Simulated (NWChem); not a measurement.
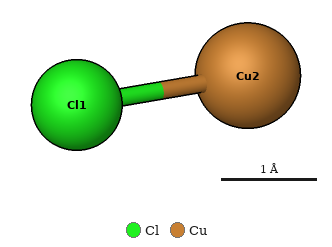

**Figure 1.** The input geometry (ball-and-stick view, seen at a tilt; atoms are numbered from 1 in the order of the input). Sticks mark near contacts.

# Single-point calculation, with input and output: CuCl

CuCl, computed with r2SCAN/3-21G, RKS (NWChem 7.3.0).

Input file:
```
start test
title "ClCu"
memory 2200 mb

geometry units angstrom noautosym nocenter noautoz
  Cl      -1.928750       5.278270      -2.319550
  Cu      -2.348450       3.314430      -2.845830
end

basis "ao basis" spherical bse
  * library 3-21G
end

dft
  xc r2scan
  mult 1
  grid fine
  convergence energy 1e-08
  iterations 100
  mulliken
  print low
end

task dft
```

Command:
```bash
nwchem test.nw > test.out
```

The program's output:
```
Northwest Computational Chemistry Package (NWChem) 7.3.0
             --------------------------------------------------------

           Job information
           ---------------

    nwchem branch   = 7.3.0
    use scalapack   = T
    input           = test.nw
    prefix          = test.
    data base       = ./test.db
    status          = startup
    nproc           =        1

           Memory information
           ------------------

    heap     =     72089594 doubles =      550.0 Mbytes
    stack    =     72089599 doubles =      550.0 Mbytes
    global   =    144179200 doubles =     1100.0 Mbytes (distinct from heap & stack)
    total    =    288358393 doubles =     2200.0 Mbytes
    verify   = yes
    hardfail = no

           Directory information
           ---------------------

  0 permanent = .
  0 scratch   = .

                                NWChem Input Module
                                -------------------

                                       ClCu
                                       ----

 Scaling coordinates for geometry "geometry" by  1.889725989
 (inverse scale =  0.529177249)

                             Geometry "geometry" -> ""
                             -------------------------

 Output coordinates in angstroms (scale by  1.889725989 to convert to a.u.)

  No.       Tag          Charge          X              Y              Z
 ---- ---------------- ---------- -------------- -------------- --------------
    1 Cl                  17.0000    -1.92875000     5.27827000    -2.31955000
    2 Cu                  29.0000    -2.34845000     3.31443000    -2.84583000

      Atomic Mass
      -----------

      Cl                34.968850
      Cu                62.929800

 Effective nuclear repulsion energy (a.u.)     125.6667017334

            Nuclear Dipole moment (a.u.)
            ----------------------------
        X                 Y               Z
 ---------------- ---------------- ----------------
  -190.6616359466   351.2037986352  -230.4736649781

            XYZ format geometry
            -------------------
     2
 geometry
 Cl                   -1.92875000     5.27827000    -2.31955000
 Cu                   -2.34845000     3.31443000    -2.84583000

 ==============================================================================
                                internuclear distances
 ------------------------------------------------------------------------------
       center one      |      center two      | atomic units |  angstroms
 ------------------------------------------------------------------------------
    2 Cu               |   1 Cl               |     3.92308  |     2.07600
 ------------------------------------------------------------------------------
                         number of included internuclear distances:          1
 ==============================================================================

 Summary of "ao basis" -> "" (spherical)
 ------------------------------------------------------------------------------
       Tag                 Description            Shells   Functions and Types
 ---------------- ------------------------------  ------  ---------------------
 *                           3-21G                    on all atoms

                                 NWChem DFT Module
                                 -----------------

                                       ClCu

                      Basis "ao basis" -> "ao basis" (spherical)
                      -----
  [basis functions not shown]

 Summary of "ao basis" -> "ao basis" (spherical)
 ------------------------------------------------------------------------------
       Tag                 Description            Shells   Functions and Types
 ---------------- ------------------------------  ------  ---------------------
 Cl                          3-21G                   7       13   4s3p
 Cu                          3-21G                  11       27   5s4p2d

  Caching 1-el integrals
   Time after variat. SCF:      0.1

     ---------------------------------------------
      Total Density - Mulliken Population Analysis
     ---------------------------------------------

    Atom       Charge   Shell Charges
 -----------   ------   -------------------------------------------------------
    1 Cl  17    17.54   2.00  1.96  5.91  1.14  3.13  0.86  2.55
    2 Cu  29    28.46   2.00  2.00  6.00  1.99  5.96  0.37  0.15  0.07  0.00  4.95  4.97
   Time prior to 1st pass:      0.1

           Memory utilization after 1st SCF pass:
           Heap Space remaining (MW):       37.39            37389378
          Stack Space remaining (MW):       72.09            72089260

   convergence    iter        energy       DeltaE   RMS-Dens  Diis-err    time
 ---------------- ----- ----------------- --------- --------- ---------  ------
 d= 0,ls=0.0,diis     1  -2089.9135292976 -2.22D+03  3.28D-01  1.67D+00     0.3
 d= 0,ls=0.0,diis     2  -2060.4732363697  2.94D+01  3.26D-01  4.72D+01     0.5
 d= 0,ls=0.0,diis     3  -2089.9975773422 -2.95D+01  2.26D-02  8.91D-01     0.7
 d= 0,ls=0.0,diis     4  -2089.9541827396  4.34D-02  2.56D-03  1.80D+00     0.9
 d= 0,ls=0.0,diis     5  -2089.9551609087 -9.78D-04  2.15D-02  1.90D+00     1.1
 d= 0,ls=0.0,diis     6  -2090.0983587851 -1.43D-01  5.28D-02  1.93D-01     1.3
 d= 0,ls=0.5,diis     7  -2089.4983898547  6.00D-01  1.24D-04  4.25D+00     1.5
  Resetting Diis
 d= 0,ls=0.5,diis     8  -2089.4968391478  1.55D-03  2.42D-03  4.28D+00     1.7
 d= 0,ls=0.5,diis     9  -2089.4594203024  3.74D-02  6.29D-02  4.95D+00     1.9
 d= 0,ls=0.5,diis    10  -2088.8640180774  5.95D-01  1.14D-02  2.57D+01     2.1
 d= 0,ls=0.5,diis    11  -2089.5734305799 -7.09D-01  2.05D-02  8.59D+00     2.3
 d= 0,ls=0.5,diis    12  -2089.9472860310 -3.74D-01  1.26D-02  1.44D+00     2.6
 d= 0,ls=0.5,diis    13  -2090.0357171009 -8.84D-02  7.05D-03  3.76D-01     2.8
 d= 0,ls=0.5,diis    14  -2090.0707214480 -3.50D-02  4.74D-03  1.40D-01     3.0
 d= 0,ls=0.5,diis    15  -2090.0880446280 -1.73D-02  3.72D-03  6.04D-02     3.2
 d= 0,ls=0.5,diis    16  -2090.0935612982 -5.52D-03  2.84D-03  7.95D-02     3.4
 d= 0,ls=0.5,diis    17  -2090.1011854015 -7.62D-03  3.27D-03  2.81D-02     3.6
 d= 0,ls=0.5,diis    18  -2090.1022296660 -1.04D-03  2.13D-03  5.48D-02     3.8
 d= 0,ls=0.5,diis    19  -2090.1040604119 -1.83D-03  1.62D-03  4.91D-02     4.0
 d= 0,ls=0.5,diis    20  -2090.1051363733 -1.08D-03  1.16D-03  4.89D-02     4.2
 d= 0,ls=0.5,diis    21  -2090.1064206809 -1.28D-03  8.67D-04  4.03D-02     4.4
 d= 0,ls=0.5,diis    22  -2090.1072981537 -8.77D-04  7.16D-04  3.52D-02     4.6
 d= 0,ls=0.5,diis    23  -2090.1081990409 -9.01D-04  6.00D-04  2.71D-02     4.8
 d= 0,ls=0.5,diis    24  -2090.1086441734 -4.45D-04  5.32D-04  2.51D-02     5.0
 d= 0,ls=0.5,diis    25  -2090.1088519875 -2.08D-04  4.13D-04  2.51D-02     5.2
 d= 0,ls=0.5,diis    26  -2090.1092191911 -3.67D-04  2.97D-04  2.12D-02     5.4
 d= 0,ls=0.5,diis    27  -2090.1094799097 -2.61D-04  2.39D-04  1.92D-02     5.6
 d= 0,ls=0.5,diis    28  -2090.1097368379 -2.57D-04  2.21D-04  1.65D-02     5.8
 d= 0,ls=0.5,diis    29  -2090.1099665589 -2.30D-04  2.04D-04  1.42D-02     6.0
 d= 0,ls=0.5,diis    30  -2090.1101867983 -2.20D-04  1.95D-04  1.17D-02     6.2
 d= 0,ls=0.5,diis    31  -2090.1103830283 -1.96D-04  1.81D-04  9.54D-03     6.5
 d= 0,ls=0.5,diis    32  -2090.1105435006 -1.60D-04  1.67D-04  7.89D-03     6.7
 d= 0,ls=0.5,diis    33  -2090.1106802100 -1.37D-04  1.47D-04  6.48D-03     6.9
 d= 0,ls=0.5,diis    34  -2090.1107788259 -9.86D-05  1.29D-04  5.55D-03     7.1
 d= 0,ls=0.5,diis    35  -2090.1108586875 -7.99D-05  1.17D-04  4.78D-03     7.3
 d= 0,ls=0.5,diis    36  -2090.1109307171 -7.20D-05  1.14D-04  4.04D-03     7.5
 d= 0,ls=0.5,diis    37  -2090.1109994181 -6.87D-05  1.11D-04  3.30D-03     7.7
 d= 0,ls=0.5,diis    38  -2090.1110608372 -6.14D-05  1.01D-04  2.64D-03     7.9
 d= 0,ls=0.5,diis    39  -2090.1111081532 -4.73D-05  9.26D-05  2.17D-03     8.1
 d= 0,ls=0.5,diis    40  -2090.1111491478 -4.10D-05  8.50D-05  1.75D-03     8.3
 d= 0,ls=0.5,diis    41  -2090.1111820670 -3.29D-05  7.76D-05  1.43D-03     8.5
 d= 0,ls=0.5,diis    42  -2090.1112088719 -2.68D-05  7.07D-05  1.17D-03     8.7
 d= 0,ls=0.5,diis    43  -2090.1112301535 -2.13D-05  6.34D-05  9.61D-04     8.9
 d= 0,ls=0.5,diis    44  -2090.1112472116 -1.71D-05  5.73D-05  8.00D-04     9.1
 d= 0,ls=0.5,diis    45  -2090.1112612871 -1.41D-05  5.19D-05  6.65D-04     9.3
 d= 0,ls=0.5,diis    46  -2090.1112727001 -1.14D-05  4.71D-05  5.56D-04     9.5
 d= 0,ls=0.5,diis    47  -2090.1112823053 -9.61D-06  4.26D-05  4.63D-04     9.7
 d= 0,ls=0.5,diis    48  -2090.1112903565 -8.05D-06  3.89D-05  3.84D-04     9.9
 d= 0,ls=0.5,diis    49  -2090.1112970789 -6.72D-06  3.57D-05  3.19D-04    10.2
 d= 0,ls=0.5,diis    50  -2090.1113027289 -5.65D-06  3.26D-05  2.63D-04    10.4
 d= 0,ls=0.5,diis    51  -2090.1113073990 -4.67D-06  2.97D-05  2.17D-04    10.6
 d= 0,ls=0.5,diis    52  -2090.1113113366 -3.94D-06  2.71D-05  1.78D-04    10.8
 d= 0,ls=0.5,diis    53  -2090.1113145412 -3.20D-06  2.46D-05  1.47D-04    11.0
 d= 0,ls=0.5,diis    54  -2090.1113171902 -2.65D-06  2.24D-05  1.21D-04    11.2
 d= 0,ls=0.5,diis    55  -2090.1113193638 -2.17D-06  2.03D-05  1.00D-04    11.4
 d= 0,ls=0.5,diis    56  -2090.1113211327 -1.77D-06  1.84D-05  8.33D-05    11.6
 d= 0,ls=0.5,diis    57  -2090.1113226139 -1.48D-06  1.68D-05  6.90D-05    11.8
 d= 0,ls=0.5,diis    58  -2090.1113238426 -1.23D-06  1.53D-05  5.70D-05    12.0
 d= 0,ls=0.5,diis    59  -2090.1113248646 -1.02D-06  1.40D-05  4.70D-05    12.2
 d= 0,ls=0.5,diis    60  -2090.1113257088 -8.44D-07  1.27D-05  3.88D-05    12.4
 d= 0,ls=0.5,diis    61  -2090.1113264015 -6.93D-07  1.15D-05  3.22D-05    12.6
 d= 0,ls=0.5,diis    62  -2090.1113269757 -5.74D-07  1.05D-05  2.66D-05    12.8
 d= 0,ls=0.5,diis    63  -2090.1113274486 -4.73D-07  9.54D-06  2.20D-05    13.0
 d= 0,ls=0.5,diis    64  -2090.1113278398 -3.91D-07  8.66D-06  1.82D-05    13.2
 d= 0,ls=0.5,diis    65  -2090.1113281642 -3.24D-07  7.88D-06  1.51D-05    13.4
 d= 0,ls=0.5,diis    66  -2090.1113284332 -2.69D-07  7.17D-06  1.25D-05    13.6
 d= 0,ls=0.5,diis    67  -2090.1113286556 -2.22D-07  6.53D-06  1.03D-05    13.8
 d= 0,ls=0.5,diis    68  -2090.1113288399 -1.84D-07  5.94D-06  8.53D-06    14.0
 d= 0,ls=0.5,diis    69  -2090.1113289921 -1.52D-07  5.40D-06  7.06D-06    14.3
 d= 0,ls=0.5,diis    70  -2090.1113291180 -1.26D-07  4.91D-06  5.84D-06    14.5
 d= 0,ls=0.5,diis    71  -2090.1113292222 -1.04D-07  4.47D-06  4.82D-06    14.7
 d= 0,ls=0.5,diis    72  -2090.1113293086 -8.65D-08  4.07D-06  3.98D-06    14.9
 d= 0,ls=0.5,diis    73  -2090.1113293802 -7.16D-08  3.71D-06  3.29D-06    15.1
 d= 0,ls=0.5,diis    74  -2090.1113294393 -5.91D-08  3.38D-06  2.72D-06    15.3
 d= 0,ls=0.5,diis    75  -2090.1113294881 -4.88D-08  3.07D-06  2.24D-06    15.5
 d= 0,ls=0.5,diis    76  -2090.1113295284 -4.03D-08  2.79D-06  1.85D-06    15.7
 d= 0,ls=0.5,diis    77  -2090.1113295617 -3.33D-08  2.53D-06  1.53D-06    15.9
 d= 0,ls=0.5,diis    78  -2090.1113295891 -2.73D-08  2.30D-06  1.27D-06    16.1
 d= 0,ls=0.5,diis    79  -2090.1113296116 -2.26D-08  2.08D-06  1.05D-06    16.3
 d= 0,ls=0.5,diis    80  -2090.1113296303 -1.87D-08  1.88D-06  8.71D-07    16.5
 d= 0,ls=0.5,diis    81  -2090.1113296455 -1.52D-08  1.72D-06  7.25D-07    16.7
 d= 0,ls=0.5,diis    82  -2090.1113296584 -1.30D-08  1.57D-06  5.98D-07    16.9
 d= 0,ls=0.5,diis    83  -2090.1113296690 -1.06D-08  1.43D-06  4.95D-07    17.1
 d= 0,ls=0.5,diis    84  -2090.1113296779 -8.84D-09  1.30D-06  4.09D-07    17.3

         Total DFT energy =    -2090.111329685211
      One electron energy =    -3161.834859357050
           Coulomb energy =     1041.341218881406
    Exchange-Corr. energy =      -95.284390942966
 Nuclear repulsion energy =      125.666701733399

 Numeric. integr. density =       45.999999987150

     Total iterative time =     17.4s

     ---------------------------------------------
      Total Density - Mulliken Population Analysis
     ---------------------------------------------

    Atom       Charge   Shell Charges
 -----------   ------   -------------------------------------------------------
    1 Cl  17    17.37   2.00  1.95  5.90  1.13  3.05  0.87  2.47
    2 Cu  29    28.63   2.00  2.00  6.00  1.99  5.96  0.89  0.21  0.35  0.05  4.57  4.61

     -------------------------------------------
      Total Density - Lowdin Population Analysis
     -------------------------------------------

    Atom       Charge   Shell Charges
 -----------   ------   -------------------------------------------------------
    1 Cl  17    17.19   2.00  1.95  5.84  1.02  2.94  0.83  2.61
    2 Cu  29    28.81   2.00  2.00  5.99  1.98  5.91  0.70  0.38  0.45  0.19  4.57  4.64

 Task  times  cpu:       17.5s     wall:       17.5s
 Total times  cpu:       17.5s     wall:       17.5s
```

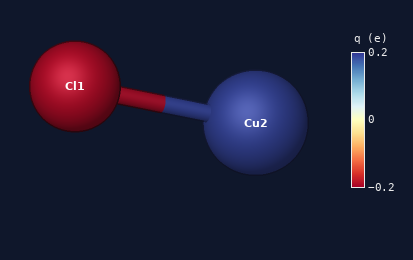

**Figure 2.** Löwdin charges, as the colour of each atom (ball-and-stick view, seen at an oblique angle; atoms are numbered from 1 in the order of the input). By element: Cl −0.19 and Cu +0.19 e.

Key numbers:

```json
{"quantity": "outcome", "value": "converged"}
{"quantity": "total energy", "value": "−2090.111330 hartree"}
{"quantity": "hardware", "value": "1 thread of Intel Xeon (Emerald Rapids), 16 GiB of memory available, shared host"}
{"quantity": "wall time", "value": "18 s"}
{"quantity": "peak memory", "value": "0.11 GiB"}
```
